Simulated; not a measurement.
## Electronic structure of AlB2FH2 (SMILES [F][Al]1[BH][BH]1) in real space

```yaml
atoms:
  - { symbol: Al, position_ang: [-0.3232, -0.1344, 0.0285] }
  - { symbol: B, position_ang: [-0.1777, 1.1559, 1.6501] }
  - { symbol: B, position_ang: [0.4388, 1.7563, 0.4283] }
  - { symbol: F, position_ang: [-0.7107, -1.4929, -0.8351] }
  - { symbol: H, position_ang: [0.8996, 2.1275, -0.6160] }
  - { symbol: H, position_ang: [-0.7001, 0.5686, 2.5571] }
```

Geometry: PBE0-D3(BJ)/def2-SVP.

All numbers below come from isolated molecule in a Gaussian basis; Kohn-Sham density functional theory, functional PBE0.

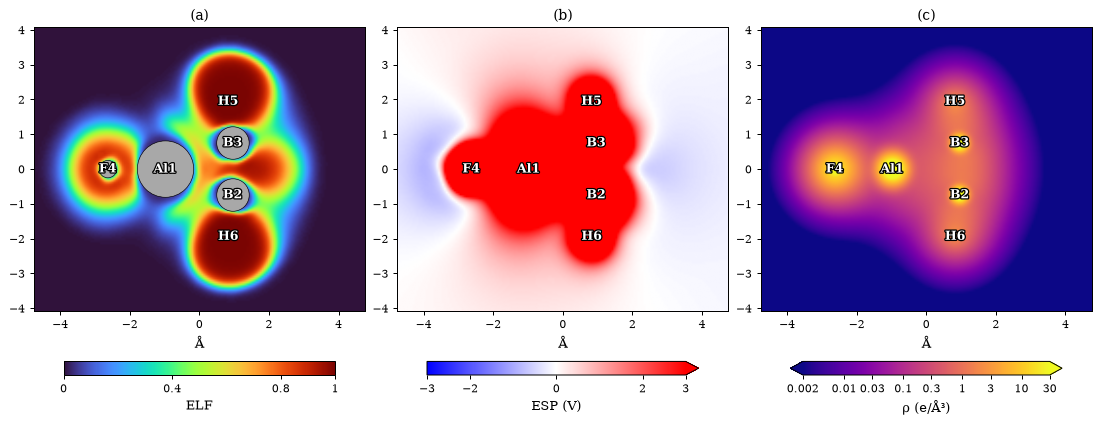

Figure 1. (a) electron localisation function; (b) molecular electrostatic potential; (c) total electron density on the molecular plane. Grey discs cover the atomic cores in the ELF map.

> Describe what can be read from this map.

- The plane passes through Al, B, F and H nuclei.
- B–B (1.49 Å): ρ is about 1.3 e/Å³ halfway; the ELF peaks at about 0.90 between the atoms; a covalent bond.
- Al–F (1.66 Å): ρ is about 0.91 e/Å³ halfway; the ELF peaks at about 0.85 in the valence shell of F, 0.6 Å from its nucleus, and is about 0.40 at the midpoint.
- Al–B (2.08 Å): ρ at the midpoint is about 0.47 e/Å³; the ELF peaks at about 0.65 in the valence shell of B, 0.9 Å from its nucleus, and is about 0.65 at the midpoint.
- B–H (1.20 Å): ρ at the midpoint is about 1.2 e/Å³; the ELF climbs to about 1 towards the hydrogen, as it does in any bond to H (an ordinary covalent bond to hydrogen).
- The ELF also peaks beside F4, away from the bonds: lone-pair regions.
- In this plane, outside the dense part of the molecule, the potential is most negative (−0.9 V) near F4.

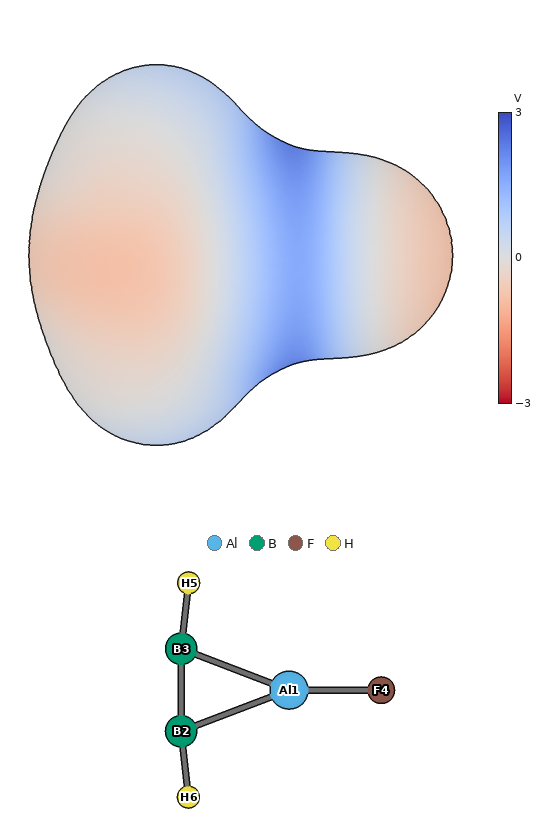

Figure 2. The molecular electrostatic potential painted on the density surface at 0.001 e/bohr³, seen across its widest extent; the colour scale runs from red (negative) to blue (positive). The bare structure is drawn below in the same view.

> Which sites attract a positive test charge, and which a negative one?

A positive charge is drawn to the negative regions and a negative charge to the positive ones. The most negative region (about −0.8 V, or −18 kcal/mol for a unit charge) lies over H6, the most positive (about +2.1 V, or +48 kcal/mol for a unit charge) over Al1.

> What dipole moment does the calculation give?

Its dipole moment is 0.94 D.

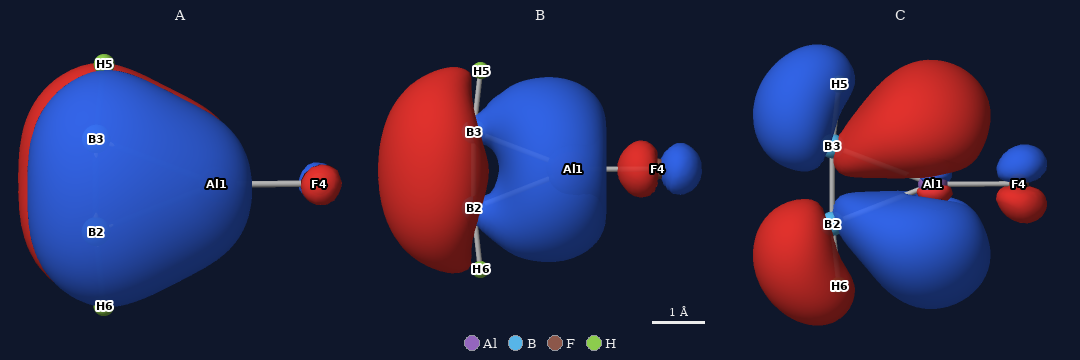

Figure 3. Three frontier orbitals at ±0.08 Å⁻³ᐟ² (red and blue are the two phases), in no order.

> Which picture is the HOMO−1, the HOMO and the LUMO?

B is the HOMO−1 (−8.09 eV). Its weight (Hirshfeld) is mainly on B2 (about 30 %), B3 (about 30 %) and Al1 (about 30 %); it is symmetric in the molecular plane (an in-plane orbital: σ, lone-pair or in-plane π type). A is the HOMO (−6.41 eV). By Hirshfeld shares it lies mainly on B2 (about 35 %), B3 (about 35 %) and Al1 (about 25 %); it changes sign across the molecular plane (π type); π-bonding across Al1–B2, Al1–B3 and B2–B3. C is the LUMO (−2.31 eV). Its weight (Hirshfeld) is mainly on Al1 (about 45 %), B2 (about 20 %) and B3 (about 20 %); it is symmetric in the molecular plane (an in-plane orbital: σ, lone-pair or in-plane π type).

> What is the HOMO–LUMO gap?

4.10 eV between the orbital energies.

Time and hardware: the run behind this (6 atoms in its input) needed 10 s on one thread of Intel Xeon at 2.5 GHz (Skylake/Cascade Lake). Command: `dft run input.yaml --threads 1 --pin off --max-ram 2610MiB --events-out events.jsonl --progress --plain --runs-dir runs`. The host was shared, so the time is rough. The program was a development build.
